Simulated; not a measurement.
# InTe (GaSe-type monolayer): the gap up the ladder of methods, part 2 of 2

Wanted: a ladder of band gaps for InTe (GaSe-type monolayer), from density functionals to G0W0.

Density functionals, hybrids and G0W0, plane waves, PAW. Known limits of the many-body steps: finite bands, screening cutoff and k mesh; no spin-orbit coupling in G0W0; d shells not analysed; screening cutoff under 40 eV in some runs.

So far. Step 4 (HSE06 on the 6×6×1 mesh): Over mesh and listed points the gap is 1.992 eV, from k = (0.067, 0.067, 0.000) to k = Γ. The least direct gap found is 2.031 eV, at k = Γ. On the 6×6×1 mesh alone the same run gives 2.030 eV, so that mesh misses an edge of HSE06: 2.030 − 1.992 = +0.038 eV. HSE06 against PBE: 1.992 − 1.325 = +0.667 eV, with the same mesh, files and cutoff, and both edges at the same k points.

In doubt: masses and optical values from hybrid runs of this build are listed as unsure (step 7), which bears on the screening that GW takes from such a start.

## (6) G0W0@PBE, 6×6×1 mesh, 1502 empty bands, screening to 110 eV, PAW set soft_1 files

G0W0 replaces the xc potential by a self-energy built once from the orbitals of the start. Levels are corrected in the window of bands that the input names, at points of the mesh.

This step: G0W0 on PBE, plane waves, PAW; PAW set soft_1.

input.yaml

```yaml
crystal:
  lattice:
    - [4.387624837, 0.0, 0.0]
    - [-2.1938124185, 3.7997945711, 0.0]
    - [0.0, 0.0, 34.4]
  atoms:
    - { symbol: In, position: [0.3333333333, 0.6666666667, 0.541019175] }
    - { symbol: In, position: [0.3333333333, 0.6666666667, 0.458980825] }
    - { symbol: Te, position: [0.6666666667, 0.3333333333, 0.5811509053] }
    - { symbol: Te, position: [0.6666666667, 0.3333333333, 0.4188490947] }
  periodic: [true, true, false]
kpoints:
  mp_grid: { grid: [6, 6, 1] }
hamiltonian:
  xc: pbe
  pseudopotentials: { kind: paw, paw: { folder: soft_1 } }
scf:
  occupations: { method: fixed }
  convergence: { dr2_threshold: 1.0e-10 }
gw:
  n_empty_bands: 1502
  ecut_chi: 110.0
  qp_bands: [v2, c2]
  qp_kpoints: band_edges
  screening: { model: contour_deformation }
```

On the command line:

```bash
$ dft run input.yaml --threads 3 --pin off --max-ram 92160MiB --backend cuda --events-out ev --progress --plain --runs-dir out --devices 1 --max-vram 13GiB
```

Numbers of over 12 decimals in the logs are rounded to 6 here.

Output:

```text
GPUs: using 1 of 1 available (devices: 1).
[...]
GPU FFT provider: cuFFT
GPU libraries: cuBLAS 13.8.2, cuFFT 12.4.0, cuSOLVER 12.3.4
Crystal: 4 atoms, lattice volume = 573.519 Å³
Basis set: ecut = 420 eV, 11293 PW (Γ)
Bands: 35, of which v1, the nominal top of the filled ones, is band 29 counted from 1 (28 counted from 0)
Symmetry: 12 space group operations
[...]
k-points: 7 of 36 (time reversal used)
[...]
1    31     -2.7545    -7.1726    -3.5063   -10.9307  0.7550    -2.5007    -2.5028  root
[...]
6    28     -6.7006   -13.9420     1.1295   -12.0313  0.7255    -7.5076    -7.4818  root
     6    29     -6.5221   -15.1518     1.6048   -12.7840  0.7003    -7.3176    -7.2850  root
     6    30     -3.1262    -9.7591    -3.4315   -13.5296  0.7439    -2.7839    -2.7873  root
     6    31     -3.0667    -6.1339    -3.1695    -9.4206  0.7579    -2.9491    -2.9495  root
[key lines of the parts left out:]
SCF converged after 12 iterations
Free energy (F): -25157.290211 eV
Fermi energy:    -5.433540 eV
```

The job ended after 91 s (1 × NVIDIA H100 80GB HBM3 (shared by 6 runs) with 3 threads of AMD EPYC 7R13 (Zen 3), shared host; peak memory 6.1 GiB; 2.1 min of CPU time).

This step gave:

```yaml
bands_summed: 1531
plane_waves_in_the_screening_matrix: 1523
g0w0_gap_over_the_corrected_points: 2.360 eV
k_of_the_valence_top: 0, 0.1667, 0
k_of_the_conduction_bottom: 0, 0, 0
starting_gap_on_the_mesh: 1.356 eV
z_at_the_valence_top: 0.7337
z_at_the_conduction_bottom: 0.7578
least_direct_g0w0_gap_over_the_corrected_points: 2.377 eV
```

Over all 7 irreducible mesh points the G0W0 gap is 2.360 eV, from k = (0.000, 0.167, 0.000) to k = Γ. The PBE gap of this run on the mesh is 1.356 eV. The two states that bound the G0W0 gap lie that far apart at the start, so the correction of the gap is 2.360 − 1.356 = +1.004 eV.

## (7) G0W0@HSE06, 6×6×1 mesh, 698 empty bands, screening to 66 eV, PAW set soft_1 files

This step: G0W0 on HSE06, plane waves, PAW; PAW set soft_1.

input.yaml: that of step 6 with these lines changed.

```diff
@@ -14,3 +14,3 @@
 hamiltonian:
-  xc: pbe
+  xc: hse06
   pseudopotentials: { kind: paw, paw: { folder: soft_1 } }
@@ -18,6 +18,5 @@
   occupations: { method: fixed }
-  convergence: { dr2_threshold: 1.0e-10 }
 gw:
-  n_empty_bands: 1502
-  ecut_chi: 110.0
+  n_empty_bands: 698
+  ecut_chi: 66.0
   qp_bands: [v2, c2]
```

Output:

```text
GPUs: using 1 of 1 available (devices: 1).
[...]
GPU FFT provider: cuFFT
GPU libraries: cuBLAS 13.8.2, cuFFT 12.4.0, cuSOLVER 12.3.4
Crystal: 4 atoms, lattice volume = 573.519 Å³
Basis set: ecut = 420 eV, 11293 PW (Γ)
Bands: 35, of which v1, the nominal top of the filled ones, is band 29 counted from 1 (28 counted from 0)
Symmetry: 12 space group operations
[...]
k-points: 7 of 36 (time reversal used)
[...]
1    30     -3.0439    -9.8961    -3.0107   -13.3694  0.7838    -2.5775    -2.5814  root
     1    31     -2.5635    -6.8724    -3.2168   -10.3999  0.7892    -2.2508    -2.2527  root
[...]
6    28     -7.2696   -13.9629     1.1038   -12.4561  0.7650    -7.6762    -7.6726  root
     6    29     -7.1438   -15.1787     1.5297   -13.3203  0.7443    -7.4757    -7.4726  root
     6    30     -2.9947    -5.8475    -2.9351    -8.9885  0.7929    -2.7880    -2.7888  root
     6    31     -2.8706    -9.3986    -3.1248   -12.9668  0.7818    -2.4234    -2.4271  root
[key lines of the parts left out:]
Free energy (F): -25174.203248 eV
Fermi energy:    -5.904098 eV
```

It took 2.2 min on 1 × NVIDIA H100 80GB HBM3 (shared by 6 runs) with 3 threads; peak memory 3.5 GiB; 2.8 min of CPU time.

This step gave:

```yaml
bands_summed: 727
plane_waves_in_the_screening_matrix: 651
g0w0_gap_over_the_corrected_points: 2.823 eV
k_of_the_valence_top: 0, 0.1667, 0
k_of_the_conduction_bottom: 0, 0, 0
starting_gap_on_the_mesh: 2.030 eV
z_at_the_valence_top: 0.7729
z_at_the_conduction_bottom: 0.7948
least_direct_g0w0_gap_over_the_corrected_points: 2.836 eV
```

Over 6 of 7 irreducible mesh points the G0W0 gap is 2.823 eV, from k = (0.000, 0.167, 0.000) to k = Γ. The HSE06 gap of this run on the mesh is 2.030 eV. The two states that bound the G0W0 gap lie that far apart at the start, so the correction of the gap is 2.823 − 2.030 = +0.793 eV. G0W0@HSE06 against G0W0@PBE with 727 bands (a further run, in the table below): 2.823 − 2.381 = +0.442 eV, with the same mesh, files and cutoffs, and both edges at the same k points.

## (8) All levels together

Each gap is the least one over the points named; times are wall times on shared hosts, not benchmarks. A G0W0 time includes the run's own self-consistent start. Runs with listed points see these and the mesh alone, so an edge that moves elsewhere is missed. Rows marked * are further runs, not shown as steps, whose inputs differ from the G0W0 step on the same start in the columns given; solver thresholds can differ too.

```csv
level,mesh,"files, cutoff","bands summed, screening",points,gap (eV),valence top,conduction bottom,least direct gap (eV),time
PBE,6×6×1,"soft_1 PAW, 420 eV",-,mesh and path,1.325,"(0.067, 0.067, 0.000)",Γ,1.379,13 s
PBE+SOC,6×6×1,"soft_1 PAW, 420 eV",-,mesh and path,1.222,"(0.033, 0.033, 0.000)",Γ,1.228,15 s
HSE06,6×6×1,"soft_1 PAW, 420 eV",-,mesh and listed points,1.992,"(0.067, 0.067, 0.000)",Γ,2.031,39 s
PBE0,6×6×1,"soft_1 PAW, 420 eV",-,mesh and listed points,2.620,"(0.067, 0.067, 0.000)",Γ,2.661,35 s
G0W0@PBE*,6×6×1,"soft_1 PAW, 420 eV","275, 33 eV",all 7 irreducible mesh points,2.387,"(0.000, 0.167, 0.000)",Γ,2.428,23 s
G0W0@PBE*,6×6×1,"soft_1 PAW, 420 eV","727, 66 eV",all 7 irreducible mesh points,2.381,"(0.000, 0.167, 0.000)",Γ,2.403,50 s
G0W0@PBE,6×6×1,"soft_1 PAW, 420 eV","1531, 110 eV",all 7 irreducible mesh points,2.360,"(0.000, 0.167, 0.000)",Γ,2.377,91 s
G0W0@PBE*,6×6×1,"soft_1 PAW, 420 eV","2789, 165 eV",all 7 irreducible mesh points,2.319,"(0.000, 0.167, 0.000)",Γ,2.335,6.3 min
G0W0@PBE*,9×9×1,"soft_1 PAW, 420 eV","727, 66 eV",10 of 12 irreducible mesh points,2.413,"(0.000, 0.111, 0.000)",Γ,2.467,2.9 min
G0W0@PBE*,3×3×1,"soft_1 PAW, 420 eV","727, 66 eV",2 of 3 irreducible mesh points,1.869,Γ,Γ,1.869,23 s
G0W0@HSE06,6×6×1,"soft_1 PAW, 420 eV","727, 66 eV",6 of 7 irreducible mesh points,2.823,"(0.000, 0.167, 0.000)",Γ,2.836,2.2 min
```

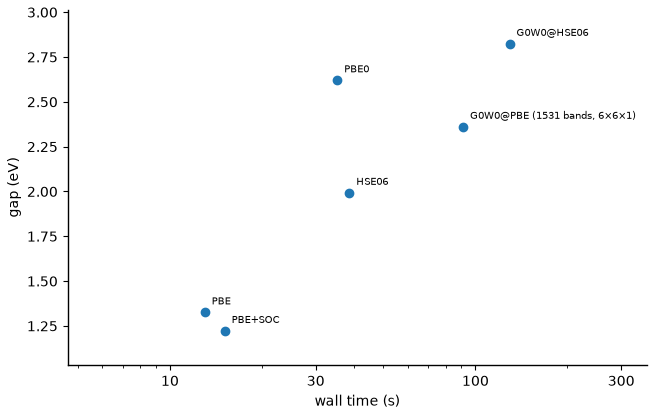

Gap against wall time for the runs shown as steps.

## (9) Results

| Item | Value |
| --- | --- |
| PBE, over mesh and path | 1.325 eV |
| PBE+SOC, over mesh and path | 1.222 eV |
| HSE06, over mesh and listed points | 1.992 eV |
| PBE0, over mesh and listed points | 2.620 eV |
| G0W0@PBE (1531 bands, 6×6×1), over all 7 irreducible mesh points | 2.360 eV |
| G0W0@HSE06, over 6 of 7 irreducible mesh points | 2.823 eV |
| known limits | finite bands, screening cutoff and k mesh; no spin-orbit coupling in G0W0; d shells not analysed; screening cutoff under 40 eV in some runs |

What this shows: The rows run from 1.222 eV (PBE+SOC) to 2.823 eV (G0W0@HSE06). They differ in mesh, bands and screening cutoff of G0W0 and the points over which the gap was sought as well as in level, so only pairs that share these are like for like. HSE06 against PBE: 1.992 − 1.325 = +0.667 eV, with the same mesh, files and cutoff, and both edges at the same k points. PBE0 against HSE06: 2.620 − 1.992 = +0.628 eV, with the same mesh, files and cutoff, and both edges at the same k points. G0W0@HSE06 against G0W0@PBE with 727 bands: 2.823 − 2.381 = +0.442 eV, with the same mesh, files and cutoffs, and both edges at the same k points. G0W0@PBE (1531 bands, 6×6×1) moves the gap of its own start on the mesh by 2.360 − 1.356 = +1.004 eV, between the same two levels. Over mesh and path, PBE puts the valence top at k = (0.067, 0.067, 0.000), where no G0W0 correction was computed. The G0W0 gap over the whole zone is therefore not known from this run; at its settings it can only be equal to or under the 2.360 eV found, and no correction is carried over from another point. For the start itself the gap is 1.325 eV over mesh and path and 1.356 eV on the mesh of the G0W0 run. G0W0@HSE06 moves the gap of its own start on the mesh by 2.823 − 2.030 = +0.793 eV, between the same two levels. Over mesh and listed points, HSE06 puts the valence top at k = (0.067, 0.067, 0.000), where no G0W0 correction was computed. The G0W0 gap over the whole zone is therefore not known from this run; at its settings it can only be equal to or under the 2.823 eV found, and no correction is carried over from another point. For the start itself the gap is 1.992 eV over mesh and listed points and 2.030 eV on the mesh of the G0W0 run. What spin-orbit coupling does to the G0W0 levels was not computed, so no sum with the G0W0 gap is formed. For G0W0@PBE: from 275 bands and 33 eV to 2789 bands and 165 eV the gap moves by 2.319 − 2.387 = −0.068 eV (rung by rung 2.387, 2.381, 2.360, 2.319 eV); bands and screening cutoff rise together, so their parts are not told apart. A line in one over the bands through the two highest rungs gives 2.319 + (2.319 − 2.360) × 1531 / (2789 − 1531) = 2.269 eV, and through the pair below 2.360 + (2.360 − 2.381) × 727 / (1531 − 727) = 2.341 eV. The two differ by 0.072 eV, not under the 0.030 eV asked, so the law does not hold well over these rungs and the limit is not known. The other G0W0 rows are shown at one basis each (727 bands), so their distance from the limit is not known here. With the 9×9×1 mesh in place of the 6×6×1 mesh and all else as in the G0W0@PBE row with 727 bands, the gap differs by 2.413 − 2.381 = +0.032 eV, and that of the start by 1.327 − 1.356 = −0.029 eV; an edge lies at another k point, so this need not be the shift of one pair of states. With the 3×3×1 mesh in place of the 6×6×1 mesh and all else as in the G0W0@PBE row with 727 bands, the gap differs by 1.869 − 2.381 = −0.512 eV, and that of the start by 1.378 − 1.356 = +0.022 eV; an edge lies at another k point, so this need not be the shift of one pair of states. For the further run with 2789 bands on the 6×6×1 mesh, the program warns: eigensolver not converged; subspace factor gpu capped. The G0W0 runs are scalar-relativistic. One-shot GW is known to converge slowly in bands for compounds with shallow d shells. The cell holds In; the filling of the d shell and its place against the gap were not analysed here. G0W0 is shown with one set of atomic data (soft_1 PAW), so the error from the files is not known here. A screening cutoff under 40 eV is crude: G0W0@PBE with 275 bands at 33 eV.

[Paths, hosts, dates, memory and timing lines, banners, echoed tables and standing remarks are left out of the program output.]

[Logs are printed without paths, hosts, clocks, repeated set-up lines and the standing remarks that a program may print on its own settings, such as how far it seeks lower states.]

[Runs of the session that timed out or met a known fault of the program may be left out.]

[Cells called generated may have been cut or substituted from an entry of the Crystallography Open Database or the Materials Project.]

[Hosts, paths, dates, database ids (printed as entryN), source tags and the programs' standing remarks are cut or masked in the printed files.]
